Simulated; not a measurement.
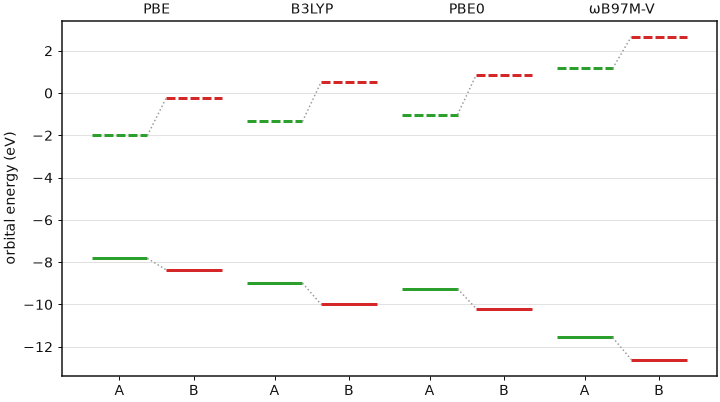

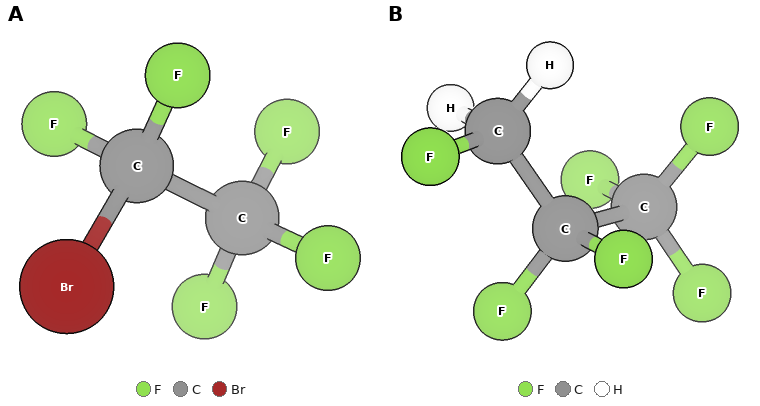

One change: A, C₂BrF₅ (SMILES FC(F)(F)C(F)(F)Br), becomes B, C₃H₂F₆ (SMILES FCC(F)(F)C(F)(F)F). Br on C is replaced by CH₂F (bound through C). HOMO (solid) and LUMO (dashed) computed in def2-TZVPP at PBE0-D4/def2-TZVP geometries, both minima by their frequencies, gas phase. Empty levels above zero depend strongly on the basis.

**What does the change do to HOMO and LUMO?**

PBE: the HOMO falls by 0.54 eV, the LUMO rises by 1.75 eV, and the separation goes from 5.81 to 8.11 eV. B3LYP: the HOMO falls by 1.01 eV, the LUMO rises by 1.86 eV, and the separation goes from 7.65 to 10.51 eV. PBE0: the HOMO falls by 0.94 eV, the LUMO rises by 1.87 eV, and the separation goes from 8.24 to 11.05 eV. ωB97M-V: the HOMO falls by 1.05 eV, the LUMO rises by 1.50 eV, and the separation goes from 12.73 to 15.27 eV.

**Do the functionals agree on the effect?**

They agree on the direction for both levels; the HOMO shift lies between −1.05 and −0.54 eV and the LUMO shift between 1.50 and 1.87 eV, while the separations themselves differ by up to 7.2 eV between functionals.

Caveats: one conformer of each flexible molecule.
